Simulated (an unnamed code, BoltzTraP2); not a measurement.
# NaTlF2 (invented, alpha-NaFeO2 type): deformation potentials from strained cells

What does a small strain do to the gap and valleys of NaTlF2 (invented, alpha-NaFeO2 type)? The cell was relaxed beforehand at this level; its volume lies 0.7 % over that of the starting entry.

Main program and level: unnamed code; DFT PBE, scalar-relativistic, plane waves, PAW.

### Step 1. Starting point

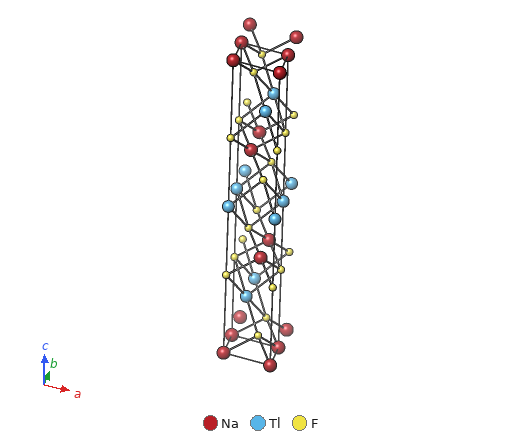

The cell as given, slightly off an axis (sodium red, thallium blue, fluorine yellow). 1×2×1 cells are drawn. This picture shows the conventional cell, with its axes. Bonds to atoms that aren't drawn are left out. Some periodic images of atoms are drawn too.

Structure file:

```cif
data_structure
_symmetry_space_group_name_H-M 'R-3m:H'
_symmetry_Int_Tables_number 166
_cell_length_a 3.6001
_cell_length_b 3.6001
_cell_length_c 18.7093
_cell_angle_alpha 90.000
_cell_angle_beta 90.000
_cell_angle_gamma 120.000
_cell_volume 210.00
loop_
_atom_site_label
_atom_site_type_symbol
_atom_site_symmetry_multiplicity
_atom_site_Wyckoff_symbol
_atom_site_fract_x
_atom_site_fract_y
_atom_site_fract_z
_atom_site_occupancy
Na1 Na 3 a 0.00000 0.00000 0.00000 1
Tl1 Tl 3 b 0.66667 0.33333 0.83333 1
F1 F 6 c 0.33333 0.66667 0.93265 1
```

### Step 2. Tight relaxation

The runs that follow take small differences, which need a base closer to rest than an ordinary relaxation gives.

Contents of input.yaml:

```yaml
crystal:
  lattice:
    - [1.8000578981, 1.039263912, 6.2364444443]
    - [-1.8000578981, 1.039263912, 6.2364444443]
    - [0.0, -2.0785278241, 6.2364444443]
  atoms:
    - { symbol: Na, position: [1.0, 0.0, 0.0] }
    - { symbol: Tl, position: [0.5, 0.5, 0.5] }
    - { symbol: F, position: [0.2659790413, 0.2659790413, 0.2659790413] }
    - { symbol: F, position: [0.7340209587, 0.7340209587, 0.7340209587] }
kpoints:
  mp_grid: { grid: [9, 9, 9] }
hamiltonian:
  xc: pbe
scf:
  occupations: { method: fixed }
output:
  forces: true
  stress: true
  eigenvalues: true
relax:
  adjacent_minimum: "off"
  f_tol: 0.001
  max_steps: 60
  cell: { stress_tol: 0.01 }
```

On the command line:

```
$ dft run input.yaml --threads 2 --pin off --max-ram 5120MiB --backend cpu --events-out ev --progress --plain --runs-dir out
```

Numbers of over 12 decimals in the logs are rounded to 6 here.

The log of the run:

```text
[...]
cell:  # Å, volume = 69.9927 Å³
    - [1.799722, 1.039070, 6.238079]
    - [-1.799722, 1.039070, 6.238079]
    - [0, -2.078140, 6.238079]
  atoms:
    - { symbol: Na, position: [1.0, 5.551115123125783e-17, 0.0] }
    - { symbol: Tl, position: [0.500000, 0.500000, 0.5] }
    - { symbol: F, position: [0.265976, 0.265976, 0.265976] }
    - { symbol: F, position: [0.734024, 0.734024, 0.734024] }
[key lines of the parts left out:]
SCF converged after 7 iterations
Free energy (F): -14550.409447 eV
Fermi energy:    3.761773 eV
P = ⅓ Tr σ = -0.0038 GPa (-0.038 kbar)
```

Wall time 8.6 s (2 threads of Arm Neoverse V2, shared host); peak memory 0.41 GiB; 17 s of CPU time.

Little changed from the start: no atom moved by 0.005 Å and no cell edge by 0.1 %.

This step gave:

* free energy: -14550.4094 eV
* pressure: -0.003761 GPa
* energy per atom: -3637.6024 eV
* volume per atom: 17.50 Å³
* VBM k: 0.1111, 0.4444, -0.2222
* CBM k: 0, 0.4444, -0.4444
* gap on the ground-state mesh: 3.013 eV
* direct gap on the ground-state mesh: 3.212 eV

### Step 3. Curvature at the band edges

Central differences along 13 directions give the curvature at each extremum. Two step lengths are used, which the caption names.

Contents of input.yaml:

```yaml
crystal:
  lattice:
    - [1.7997222304, 1.0390701142, 6.2380792868]
    - [-1.7997222304, 1.0390701142, 6.2380792868]
    - [0.0, -2.0781402284, 6.2380792868]
  atoms:
    - { symbol: Na, position: [1.0, 0.0, 0.0] }
    - { symbol: Tl, position: [0.5, 0.5, 0.5] }
    - { symbol: F, position: [0.2659761071, 0.2659761071, 0.2659761071] }
    - { symbol: F, position: [0.7340238929, 0.7340238929, 0.7340238929] }
kpoints:
  mp_grid: { grid: [9, 9, 9] }
hamiltonian:
  xc: pbe
scf:
  occupations: { method: gaussian, width: 0.01 }
  n_extra_bands: 10
output:
  eigenvalues: true
  eigenstates:
    kpoints:
      - [0.0, -0.5, -0.5]
      - [0.002291478, -0.502291478, -0.5]
      - [0.001322985, -0.498677015, -0.50264597]
      - [0.007942569, -0.492057431, -0.492057431]
      - [0.002555811, -0.500684828, -0.501870984]
      - [0.000684828, -0.502555811, -0.498129016]
      - [0.007236564, -0.496004075, -0.494383755]
      - [-0.003995925, -0.507236564, -0.505616245]
      [... 204 more points cut here ...]
checkpoint:
  read: start.run
  write: ck
  compress: false
  write_wavefunctions: false
  write_every: 100000
```

The log of the run:

```text
Warning: checkpoint.read: basis.xc_grid differs: saved 2, current 1 (points along each axis for each point of the dense box; where the key is left out runs that use forces, runs that use the stress, dielectric runs by a finite field, finite-displacement phonons, runs of phonons.displacement_patterns under a GGA or a meta-GGA, phonons by method: dfpt, dielectric runs by the response, runs on support functions, runs on [...]
[...]
--- Band table (eV; the first three rows and the last of 85) ---
  k-point 0: bands = [... 14 lower, 2.2072, 2.2691, 2.2691, 2.4690, 8.3650, 11.1006, 14.4863, 14.4863, ... 6 higher]
  k-point 1: bands = [... 14 lower, 2.1892, 2.2387, 2.2505, 2.8142, 8.5905, 11.2682, 12.9897, 14.1127, ... 6 higher]
  k-point 2: bands = [... 14 lower, 2.1449, 2.2018, 2.2276, 3.1810, 9.1951, 10.4160, 11.9749, 13.3241, ... 6 higher]
  k-point 84: bands = [... 14 lower, 2.1019, 2.2010, 2.3375, 3.3528, 7.6181, 12.9479, 13.9727, 14.1416, ... 6 higher]
[key lines of the parts left out:]
SCF converged after 2 iterations
Free energy (F): -14550.409666 eV
Fermi energy:    5.268436 eV
```

Elapsed: 7.5 s, on 2 threads; peak memory 0.43 GiB; 15 s of CPU time.

This step gave:

| Item | Value |
| --- | --- |
| free energy | -14550.4097 eV |
| gap | 2.809 eV |
| least direct gap at the extrema | 3.169 eV |

Principal masses from central differences at 0.008 and 0.03 1/Å; none where several bands meet, where no mass tensor could be fitted or where the gap at the point is too small for a parabola. Band extrema:

```csv
band,point,k1,k2,k3,valleys in the zone,degeneracy,E - E_VBM (eV),direct gap there (eV),m1 (m_e),m2 (m_e),m3 (m_e),DOS mass of one valley (m_e),conductivity mass (m_e),non-parabolicity (1/eV)
conduction,F,0,-0.5,-0.5,3,1,2.809,3.169,0.234,0.764,2.06,0.717,0.495,-
conduction,T,-0.5,-0.5,-0.5,1,1,3.488,3.913,0.415,0.526,0.526,0.486,0.483,-
valence,"(0.11,0.46,-0.17)",0.1052,0.4599,-0.1664,12,1,0,3.864,1.33,2.52,32,4.75,2.55,-
valence,T,-0.5,-0.5,-0.5,1,1,-0.4242,3.913,-,-,-,-,-,-
```

The refined gap is 2.809 eV, 204 meV under the value on the ground-state mesh, which misses an extremum. Spin–orbit coupling is left out, and with these heavy atoms it can move the edges and change the masses.

### Step 4. Strained cell: uniform, +0.5 %

Uniform scaling of the cell gives the volume potentials and the stiffness against it.

The cell differs from the one that the last finished run ended in (a 6.575 → 6.608 Å, b 6.575 → 6.608 Å, c 6.575 → 6.608 Å).

Contents of input.yaml:

```yaml
crystal:
  lattice:
    - [1.8087208415, 1.0442654647, 6.2692696832]
    - [-1.8087208415, 1.0442654647, 6.2692696832]
    - [0.0, -2.0885309295, 6.2692696832]
  atoms:
    - { symbol: Na, position: [1.0, 0.0, 0.0] }
    - { symbol: Tl, position: [0.5, 0.5, 0.5] }
    - { symbol: F, position: [0.2659761071, 0.2659761071, 0.2659761071] }
    - { symbol: F, position: [0.7340238929, 0.7340238929, 0.7340238929] }
kpoints:
  mp_grid: { grid: [6, 6, 6] }
hamiltonian:
  xc: pbe
scf:
  occupations: { method: gaussian, width: 0.01 }
  n_extra_bands: 7
output:
  forces: true
  stress: true
  eigenvalues: true
  eigenstates:
    kpoints:
      - [0.0, 0.5, 0.5]
      - [0.5, 0.0, 0.5]
      - [0.5, 0.5, 0.0]
      - [0.5, 0.5, 0.5]
      - [-0.105206943, -0.459932083, 0.166372089]
      - [-0.105206943, 0.166372089, -0.459932083]
      - [-0.459932083, -0.105206943, 0.166372089]
      - [0.166372089, -0.105206943, -0.459932083]
      - [-0.459932083, 0.166372089, -0.105206943]
      - [0.166372089, -0.459932083, -0.105206943]
  write_potential: true
  volumetric_format: npy
relax:
  adjacent_minimum: "off"
  f_tol: 0.002
  max_steps: 30
```

The log of the run:

```text
[...]
--- Relaxed structure (3 steps of the walk, 3 accepted, 0 SCFs on fresh bases) ---
  F+E_penalty+E_count = -14550.40784295 eV   max|allowed force component| = 3.117e-5 eV/Å
  atoms:
    - { symbol: Na, position: [1.000000, -5.551115123125783e-17, 0.0] }
    - { symbol: Tl, position: [0.500000, 0.500000, 0.500000] }
    - { symbol: F, position: [0.265705, 0.265705, 0.265705] }
    - { symbol: F, position: [0.734295, 0.734295, 0.734295] }
[key lines of the parts left out:]
SCF converged after 5 iterations
Free energy (F): -14550.407843 eV
Fermi energy:    5.021100 eV
P = ⅓ Tr σ = -0.5097 GPa (-5.097 kbar)
```

Elapsed: 4.7 s, on 2 threads; peak memory 0.36 GiB; 9.1 s of CPU time.

Step by step:

```csv
step,energy less that of the first step (eV),largest force component (eV/Å)
1,0.0000,0.0254
2,-0.0001,0.0092
3,-0.0001,0.0000
```

The run keeps the 12 symmetry operations that it works with, so distortions that break them were not tested.

Final coordinates:

```xyz
4
Lattice="1.8087 1.0443 6.2693 -1.8087 1.0443 6.2693 0.0000 -2.0885 6.2693" Properties=species:S:1:pos:R:3 pbc="T T T"
Na    1.8087    1.0443    6.2693
Tl    0.0000    0.0000    9.4039
F     0.0000    0.0000    4.9973
F     0.0000    0.0000   13.8105
```

From the run's Fermi level; bands 1 to 18 are filled. Levels at the listed points:

```csv
k1,k2,k3,band 16 (eV),band 17 (eV),band 18 (eV),band 19 (eV),band 20 (eV),band 21 (eV)
0,0.5,0.5,-2.89,-2.889,-1.767,1.435,5.484,6.871
0.5,0,0.5,-2.89,-2.889,-1.767,1.435,5.484,6.871
0.5,0.5,0,-2.89,-2.889,-1.767,1.435,5.484,6.871
0.5,0.5,0.5,-2.788,-2.788,-1.814,2.083,8.686,8.838
-0.1052,-0.4599,0.1664,-3.146,-3.062,-1.415,2.474,3.522,5.968
-0.1052,0.1664,-0.4599,-3.146,-3.062,-1.415,2.474,3.522,5.968
-0.4599,-0.1052,0.1664,-3.146,-3.062,-1.415,2.474,3.522,5.968
0.1664,-0.1052,-0.4599,-3.146,-3.062,-1.415,2.474,3.522,5.968
-0.4599,0.1664,-0.1052,-3.146,-3.062,-1.415,2.474,3.522,5.968
0.1664,-0.4599,-0.1052,-3.146,-3.062,-1.415,2.474,3.522,5.968
```

The pressure is -0.51 GPa.

From the first step to the last the energy fell by 0.000 eV, and the largest move was 0.005 Å (F4 and 1 other atom alike).

### Step 5. Strained cell: uniform, -0.5 %

The same strain reversed: the difference of the two runs gives the linear term.

The cell differs from the one that the last finished run ended in (a 6.608 → 6.542 Å, b 6.608 → 6.542 Å, c 6.608 → 6.542 Å).

Edit input.yaml of step 4 so:

```diff
@@ -2,5 +2,5 @@
   lattice:
-    - [1.8087208415, 1.0442654647, 6.2692696832]
-    - [-1.8087208415, 1.0442654647, 6.2692696832]
-    - [0.0, -2.0885309295, 6.2692696832]
+    - [1.7907236192, 1.0338747636, 6.2068888904]
+    - [-1.7907236192, 1.0338747636, 6.2068888904]
+    - [0.0, -2.0677495272, 6.2068888903]
   atoms:
```

The log of the run:

```text
[...]
Crystal: 4 atoms, lattice volume = 68.948 Å³
Basis set: ecut = 420 eV, 1311 PW (Γ), FFT grids on a1−a2, a2, −a2+a3, exchange–correlation on 48×90×48 points (8 copies of the dense FFT grid, shifted against one another)
Bands: 25, of which v1, the nominal top of the filled ones, is band 18 counted from 1 (17 counted from 0)
Symmetry: 12 space group operations
[...]
--- Relaxed structure (3 steps of the walk, 3 accepted, 0 SCFs on fresh bases) ---
  F+E_penalty+E_count = -14550.40778165 eV   max|allowed force component| = 5.179e-5 eV/Å
  atoms:
    - { symbol: Na, position: [1.000000, 0.0, 5.551115123125783e-17] }
    - { symbol: Tl, position: [0.500000, 0.500000, 0.5] }
    - { symbol: F, position: [0.266258, 0.266258, 0.266258] }
    - { symbol: F, position: [0.733742, 0.733742, 0.733742] }
[key lines of the parts left out:]
SCF converged after 5 iterations
Free energy (F): -14550.407782 eV
Fermi energy:    5.334417 eV
P = ⅓ Tr σ = 0.5386 GPa (5.386 kbar)
```

Elapsed: 4.4 s, on 2 threads; peak memory 0.36 GiB; 8.4 s of CPU time.

The steps of the relaxation:

```csv
step,energy less that of the first step (eV),largest force component (eV/Å)
1,0.0000,0.0282
2,-0.0001,0.0084
3,-0.0001,0.0001
```

The run keeps the 12 symmetry operations that it works with, so distortions that break them were not tested.

Final coordinates:

```xyz
4
Lattice="1.7907 1.0339 6.2069 -1.7907 1.0339 6.2069 0.0000 -2.0677 6.2069" Properties=species:S:1:pos:R:3 pbc="T T T"
Na    1.7907    1.0339    6.2069
Tl    0.0000    0.0000    9.3103
F     0.0000    0.0000    4.9579
F     0.0000    0.0000   13.6628
```

From the run's Fermi level; bands 1 to 18 are filled. Levels at the listed points:

```csv
k1,k2,k3,band 16 (eV),band 17 (eV),band 18 (eV),band 19 (eV),band 20 (eV),band 21 (eV)
0,0.5,0.5,-2.955,-2.949,-1.742,1.392,5.577,6.993
0.5,0,0.5,-2.955,-2.949,-1.742,1.392,5.577,6.993
0.5,0.5,0,-2.955,-2.949,-1.742,1.392,5.577,6.993
0.5,0.5,0.5,-2.849,-2.849,-1.823,2.106,8.914,8.96
-0.1052,-0.4599,0.1664,-3.22,-3.131,-1.373,2.463,3.543,6.068
-0.1052,0.1664,-0.4599,-3.22,-3.131,-1.373,2.463,3.543,6.068
-0.4599,-0.1052,0.1664,-3.22,-3.131,-1.373,2.463,3.543,6.068
0.1664,-0.1052,-0.4599,-3.22,-3.131,-1.373,2.463,3.543,6.068
-0.4599,0.1664,-0.1052,-3.22,-3.131,-1.373,2.463,3.543,6.068
0.1664,-0.4599,-0.1052,-3.22,-3.131,-1.373,2.463,3.543,6.068
```

The pressure is 0.54 GPa.

First to last step the energy falls by 0.000 eV; the largest move, 0.005 Å, is that of F3 and 1 other atom alike.

### Step 6. Strained cell: along x, +0.5 %

A stretch along x gives the potentials and stresses for that axis.

Edit input.yaml of step 5 so:

```diff
@@ -2,5 +2,5 @@
   lattice:
-    - [1.7907236192, 1.0338747636, 6.2068888904]
-    - [-1.7907236192, 1.0338747636, 6.2068888904]
-    - [0.0, -2.0677495272, 6.2068888903]
+    - [1.8087208415, 1.0390701142, 6.2380792868]
+    - [-1.8087208415, 1.0390701142, 6.2380792868]
+    - [0.0, -2.0781402284, 6.2380792868]
   atoms:
```

The log of the run:

```text
[...]
Crystal: 4 atoms, lattice volume = 70.343 Å³
Basis set: ecut = 420 eV, 1355 PW (Γ), FFT grids on a1−a2, a2, −a2+a3, exchange–correlation on 50×90×50 points (8 copies of the dense FFT grid, shifted against one another)
Bands: 25, of which v1, the nominal top of the filled ones, is band 18 counted from 1 (17 counted from 0)
Symmetry: 4 space group operations
[...]
--- Relaxed structure (3 steps of the walk, 3 accepted, 0 SCFs on fresh bases) ---
  F+E_penalty+E_count = -14550.40926259 eV   max|allowed force component| = 1.805e-3 eV/Å
  atoms:
    - { symbol: Na, position: [1.0, -5.551115123125783e-17, 5.551115123125783e-17] }
    - { symbol: Tl, position: [0.500000, 0.500000, 0.500000] }
    - { symbol: F, position: [0.265688, 0.265688, 0.266314] }
    - { symbol: F, position: [0.734312, 0.734312, 0.733686] }
[key lines of the parts left out:]
SCF converged after 3 iterations
Free energy (F): -14550.409263 eV
Fermi energy:    5.131949 eV
P = ⅓ Tr σ = -0.1644 GPa (-1.644 kbar)
```

The job ended after 8.6 s (2 threads; peak memory 0.4 GiB).

No atom moved by 0.005 Å in the relaxation.

From the run's Fermi level; bands 1 to 18 are filled. Levels at the listed points:

```csv
k1,k2,k3,band 16 (eV),band 17 (eV),band 18 (eV),band 19 (eV),band 20 (eV),band 21 (eV)
0,0.5,0.5,-2.918,-2.915,-1.767,1.426,5.496,6.928
0.5,0,0.5,-2.918,-2.915,-1.767,1.426,5.496,6.928
0.5,0.5,0,-2.924,-2.917,-1.756,1.427,5.513,6.846
0.5,0.5,0.5,-2.82,-2.816,-1.821,2.081,8.775,8.883
-0.1052,-0.4599,0.1664,-3.176,-3.094,-1.407,2.472,3.535,5.987
-0.1052,0.1664,-0.4599,-3.178,-3.092,-1.404,2.472,3.522,5.99
-0.4599,-0.1052,0.1664,-3.176,-3.094,-1.407,2.472,3.535,5.987
0.1664,-0.1052,-0.4599,-3.178,-3.092,-1.404,2.472,3.522,5.99
-0.4599,0.1664,-0.1052,-3.18,-3.09,-1.407,2.478,3.531,5.987
0.1664,-0.4599,-0.1052,-3.18,-3.09,-1.407,2.478,3.531,5.987
```

### Step 7. Strained cell: along x, -0.5 %

The opposite sign, so that central differences cancel the even orders.

Edit input.yaml of step 6 so:

```diff
@@ -2,4 +2,4 @@
   lattice:
-    - [1.8087208415, 1.0390701142, 6.2380792868]
-    - [-1.8087208415, 1.0390701142, 6.2380792868]
+    - [1.7907236192, 1.0390701142, 6.2380792868]
+    - [-1.7907236192, 1.0390701142, 6.2380792868]
     - [0.0, -2.0781402284, 6.2380792868]
```

The log of the run:

```text
[...]
Crystal: 4 atoms, lattice volume = 69.643 Å³
Basis set: ecut = 420 eV, 1325 PW (Γ), FFT grids on a1−a2, a2, −a2+a3, exchange–correlation on 48×90×50 points (8 copies of the dense FFT grid, shifted against one another)
Bands: 25, of which v1, the nominal top of the filled ones, is band 18 counted from 1 (17 counted from 0)
Symmetry: 4 space group operations
[...]
--- Relaxed structure (3 steps of the walk, 3 accepted, 0 SCFs on fresh bases) ---
  F+E_penalty+E_count = -14550.40923345 eV   max|allowed force component| = 1.819e-3 eV/Å
  atoms:
    - { symbol: Na, position: [1.0, -5.551115123125783e-17, 5.551115123125783e-17] }
    - { symbol: Tl, position: [0.500000, 0.500000, 0.500000] }
    - { symbol: F, position: [0.266252, 0.266252, 0.265681] }
    - { symbol: F, position: [0.733748, 0.733748, 0.734319] }
[key lines of the parts left out:]
SCF converged after 4 iterations
Free energy (F): -14550.409233 eV
Fermi energy:    5.220433 eV
P = ⅓ Tr σ = 0.1589 GPa (1.589 kbar)
```

It took 8.1 s on 2 threads; peak memory 0.4 GiB; 16 s of CPU time.

No atom moved by 0.005 Å in the relaxation.

From the run's Fermi level; bands 1 to 18 are filled. Levels at the listed points:

```csv
k1,k2,k3,band 16 (eV),band 17 (eV),band 18 (eV),band 19 (eV),band 20 (eV),band 21 (eV)
0,0.5,0.5,-2.926,-2.924,-1.742,1.403,5.565,6.936
0.5,0,0.5,-2.926,-2.924,-1.742,1.403,5.565,6.936
0.5,0.5,0,-2.922,-2.92,-1.754,1.402,5.547,7.019
0.5,0.5,0.5,-2.821,-2.816,-1.816,2.107,8.822,8.914
-0.1052,-0.4599,0.1664,-3.19,-3.099,-1.382,2.466,3.531,6.048
-0.1052,0.1664,-0.4599,-3.188,-3.1,-1.384,2.466,3.545,6.046
-0.4599,-0.1052,0.1664,-3.19,-3.099,-1.382,2.466,3.531,6.048
0.1664,-0.1052,-0.4599,-3.188,-3.1,-1.384,2.466,3.545,6.046
-0.4599,0.1664,-0.1052,-3.186,-3.103,-1.381,2.461,3.534,6.049
0.1664,-0.4599,-0.1052,-3.186,-3.103,-1.381,2.461,3.534,6.049
```

### Step 8. Strained cell: along z, +0.5 %

A stretch along z gives the potentials and stresses for that axis.

The cell differs from the one that the last finished run ended in (a 6.573 → 6.605 Å, b 6.573 → 6.605 Å, c 6.575 → 6.605 Å).

Edit input.yaml of step 7 so:

```diff
@@ -2,5 +2,5 @@
   lattice:
-    - [1.7907236192, 1.0390701142, 6.2380792868]
-    - [-1.7907236192, 1.0390701142, 6.2380792868]
-    - [0.0, -2.0781402284, 6.2380792868]
+    - [1.7997222304, 1.0390701142, 6.2692696832]
+    - [-1.7997222304, 1.0390701142, 6.2692696832]
+    - [0.0, -2.0781402284, 6.2692696832]
   atoms:
```

The log of the run:

```text
[...]
Crystal: 4 atoms, lattice volume = 70.343 Å³
Basis set: ecut = 420 eV, 1341 PW (Γ), FFT grids on a1−a2, a2, −a2+a3, exchange–correlation on 50×90×50 points (8 copies of the dense FFT grid, shifted against one another)
Bands: 25, of which v1, the nominal top of the filled ones, is band 18 counted from 1 (17 counted from 0)
Symmetry: 12 space group operations
[...]
--- Relaxed structure (3 steps of the walk, 3 accepted, 0 SCFs on fresh bases) ---
  F+E_penalty+E_count = -14550.40921525 eV   max|allowed force component| = 7.415e-6 eV/Å
  atoms:
    - { symbol: Na, position: [1.0, -5.551115123125783e-17, 0.0] }
    - { symbol: Tl, position: [0.5, 0.5, 0.5] }
    - { symbol: F, position: [0.265854, 0.265854, 0.265854] }
    - { symbol: F, position: [0.734146, 0.734146, 0.734146] }
[key lines of the parts left out:]
SCF converged after 5 iterations
Free energy (F): -14550.409215 eV
Fermi energy:    5.109350 eV
P = ⅓ Tr σ = -0.2006 GPa (-2.006 kbar)
```

It took 4.6 s on 2 threads; peak memory 0.36 GiB.

From the run's Fermi level; bands 1 to 18 are filled. Levels at the listed points:

```csv
k1,k2,k3,band 16 (eV),band 17 (eV),band 18 (eV),band 19 (eV),band 20 (eV),band 21 (eV)
0,0.5,0.5,-2.899,-2.894,-1.75,1.412,5.54,6.933
0.5,0,0.5,-2.899,-2.894,-1.75,1.412,5.54,6.933
0.5,0.5,0,-2.899,-2.894,-1.75,1.412,5.54,6.933
0.5,0.5,0.5,-2.789,-2.789,-1.81,2.107,8.731,8.868
-0.1052,-0.4599,0.1664,-3.157,-3.072,-1.392,2.465,3.53,6.027
-0.1052,0.1664,-0.4599,-3.157,-3.072,-1.392,2.465,3.53,6.027
-0.4599,-0.1052,0.1664,-3.157,-3.072,-1.392,2.465,3.53,6.027
0.1664,-0.1052,-0.4599,-3.157,-3.072,-1.392,2.465,3.53,6.027
-0.4599,0.1664,-0.1052,-3.157,-3.072,-1.392,2.465,3.53,6.027
0.1664,-0.4599,-0.1052,-3.157,-3.072,-1.392,2.465,3.53,6.027
```

(Continued in part 2 of 2.)

[Launcher and loader lines and one remark on files are left out of these logs.]

[Logs are printed without paths, hosts, clocks, repeated set-up lines and the standing remarks that a program may print on its own settings, such as how far it seeks lower states.]

[Hosts, paths, dates, database ids (printed as entryN), source tags and the programs' standing remarks are cut or masked in the printed files.]
